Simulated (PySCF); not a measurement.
# C6H13NO2Si (SMILES CC(=O)N[SiH]1CCOCC1): what the fields show

The calculation's input:

```
{"job": {"kind": "nmr", "xc": "PBE0", "basis": "pcSseg-1"}, "charge": 0, "multiplicity": 1}
C      3.899412     0.103057    -0.380740
C      2.483803    -0.396311    -0.260308
O      2.134368    -1.532554    -0.515607
N      1.549018     0.477430     0.155997
Si    -0.038301    -0.264478     0.287761
C     -1.189917     1.100391     0.934512
C     -2.623875     0.649861     0.666827
O     -2.892530     0.398757    -0.690827
C     -2.332814    -0.789595    -1.196860
C     -0.814118    -0.729739    -1.376815
H      3.940661     0.928025    -1.089266
H      4.247553     0.459765     0.586781
H      4.543501    -0.701502    -0.723447
H      1.808050     1.418652     0.399112
H      0.027236    -1.367789     1.249457
H     -1.079988     1.287568     2.001150
H     -1.028005     2.047152     0.418461
H     -2.839140    -0.251716     1.260608
H     -3.336443     1.429924     0.952828
H     -2.590044    -1.629613    -0.533900
H     -2.829654    -0.942589    -2.159516
H     -0.460155    -1.688459    -1.749248
H     -0.583370     0.020746    -2.135128
```

Launched as:

```sh
OMP_NUM_THREADS=1 python probes_run.py task.json out
```

Geometry: GFN2-xTB.

These are results of PBE0/pcSseg-1, SCF density, gas phase, non-relativistic (PySCF), not measurements.

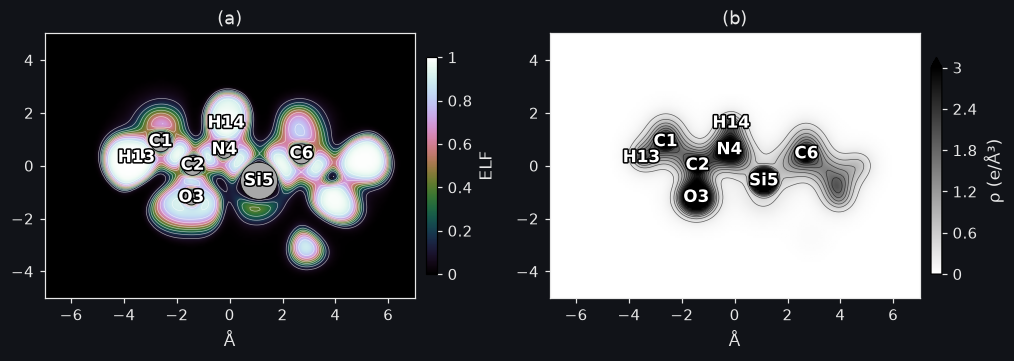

Figure 1. (a) electron localisation function; (b) total electron density on the plane of atoms C2, N4 and Si5. Grey discs cover the atomic cores in the ELF map.

**Read the bonding off the picture.**

The section cuts through C, O, N, Si and H sites. C–O (1.22 Å): ρ is about 3.2 e/Å³ halfway; the ELF peaks at about 0.85 between the atoms: a short, multiple covalent bond. C–N (1.35 Å): the density is about 2.4 e/Å³ at the midpoint; the ELF peaks at about 0.90 between the atoms; localised, covalent bonding. C–C (1.51 Å): ρ is about 1.7 e/Å³ halfway; the ELF peaks at about 0.95 between the atoms, as expected for localised, covalent bonding. Si–N (1.76 Å): ρ is about 1 e/Å³ halfway; the ELF peaks at about 0.95 between the atoms: a polar covalent bond. C–Si (1.90 Å): ρ is about 0.94 e/Å³ halfway; the ELF peaks at about 0.95 between the atoms (a covalent bond). The ELF also peaks beside O3, away from the bonds: lone-pair regions.

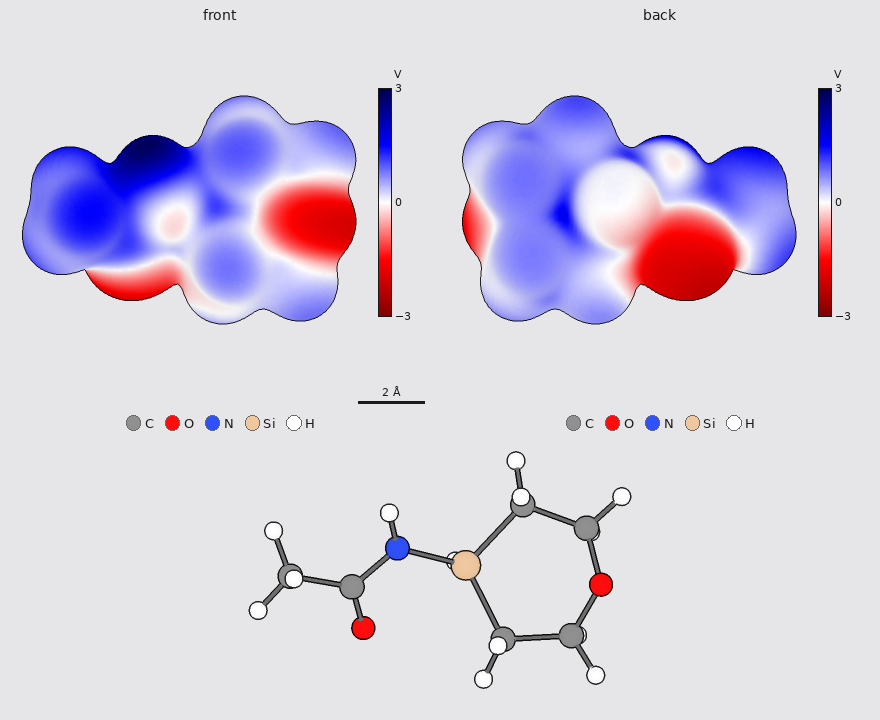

Figure 2. The molecular electrostatic potential painted on the density surface at 0.004 e/bohr³, seen from the front and from behind; red is negative and blue positive. The bare structure is drawn below in the same view.

**Describe the electrostatic potential map.**

The most negative region (about −2.1 V) lies over O3, the most positive (about +2.8 V) over H14. O3 is a likely acceptor of a hydrogen bond.

**How polar is the molecule by this calculation?**

Its dipole moment is 3.29 D.

Cost: the PBE0/pcSseg-1 NMR shielding run behind this (23 atoms in its input) needed 65 s of wall time on one thread of Arm Neoverse V2, with a peak memory of 1.1 GiB. The host was shared with other jobs, which can slow a run.
